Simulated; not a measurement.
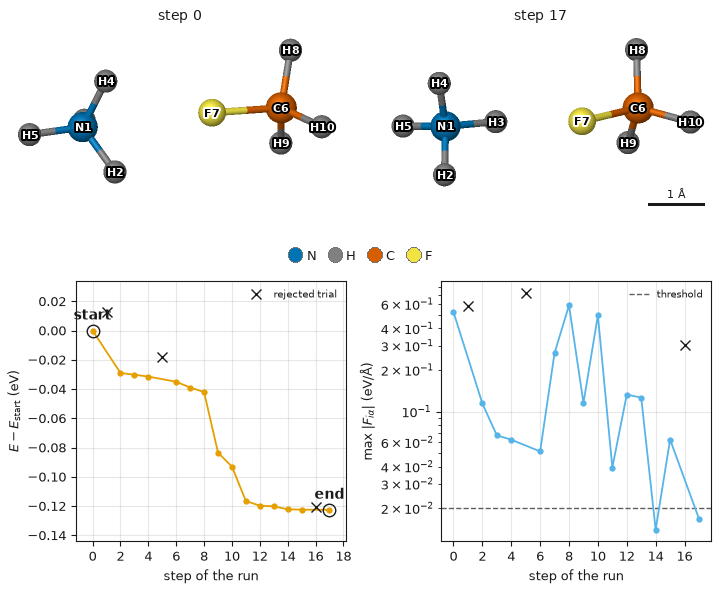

First and last geometry of a relaxation of CH₇FN (charge +1), with the history of the run. A ball-and-stick model, seen at a tilt.

The run prepares the start of a later molecular dynamics calculation, from a guessed geometry.

Theory: UKS BHLYP/def2-SVP.

Input
```yaml
crystal:
  periodic: [false, false, false]
  atoms:
    - { symbol: "N", position_ang: [0.0353, -0.0016, -1.9816] }
    - { symbol: H, position_ang: [-0.6987, -0.6381, -1.6456] }
    - { symbol: H, position_ang: [0.9043, -0.2301, -1.4799] }
    - { symbol: H, position_ang: [-0.2332, 0.9591, -1.7331] }
    - { symbol: H, position_ang: [0.1627, -0.092, -2.9952] }
    - { symbol: C, position_ang: [-0.0375, -0.0003, 2.0473] }
    - { symbol: F, position_ang: [0.0218, 0.021, 0.6596] }
    - { symbol: H, position_ang: [0.4573, 0.8987, 2.4135] }
    - { symbol: H, position_ang: [0.4757, -0.8993, 2.3826] }
    - { symbol: H, position_ang: [-1.0877, -0.0174, 2.3323] }
total_charge: 1
magnetization:
  spin_polarized: true
basis:
  gaussian: { orbitals: def2-SVP }
hamiltonian:
  xc: { name: BHLYP }
relax:
  f_tol: 0.02
  max_steps: 40
```

Launched with:
```bash
dft run input.yaml --threads 2 --pin off --max-ram 3072MiB --backend cpu --events-out ev --progress --plain --runs-dir out
```

Q: Did the run converge, and what did it change?

A: It converged. The energy falls by 0.123 eV in 14 accepted moves (17 points after the start). The largest force component goes from 0.53 to 0.017 eV/Å. The line search rejected the trial steps at points 1, 5, 16 of the run, counted from 0. The forces were under the threshold at step 14 (counted from 0), but the run went on from there. The atom that moves furthest after the best rigid fit is H3 (1.10 Å). Largest moves by element: H 1.10 Å, F 0.36 Å, C 0.10 Å, N 0.07 Å. Among the contacts that change: C6–F7 1.389 → 1.404 Å, N1–H3 1.029 → 1.039 Å, N1–H2 1.028 → 1.021 Å.

| step | E − E(0), eV | largest force component, eV/Å | note |
| --- | --- | --- | --- |
| 0 | 0.0000 | 0.5261 |  |
| 1 | 0.0125 | 0.5838 | rejected |
| 2 | -0.0290 | 0.1145 |  |
| 3 | -0.0302 | 0.0674 |  |
| 4 | -0.0315 | 0.0626 |  |
| 5 | -0.0178 | 0.7277 | rejected |
| 6 | -0.0350 | 0.0515 |  |
| 7 | -0.0389 | 0.2660 |  |
| 8 | -0.0420 | 0.5883 |  |
| 9 | -0.0835 | 0.1157 |  |
| 10 | -0.0930 | 0.4973 |  |
| 11 | -0.1165 | 0.0394 |  |
| 12 | -0.1197 | 0.1329 |  |
| 13 | -0.1202 | 0.1264 |  |
| 14 | -0.1222 | 0.0140 |  |
| 15 | -0.1225 | 0.0628 |  |
| 16 | -0.1204 | 0.3061 | rejected |
| 17 | -0.1226 | 0.0168 |  |

Limits of the set-up: the start holds two separate molecules, 2.3 Å apart at their closest, whose relative position is a soft coordinate and is computed without a dispersion correction.

The BHLYP/def2-SVP relaxation behind this (10 atoms in its input) took 57 s (wall time) on 2 threads of Arm Neoverse N1, with a peak memory of 0.19 GiB. The host was shared with other jobs. The program was a development build.
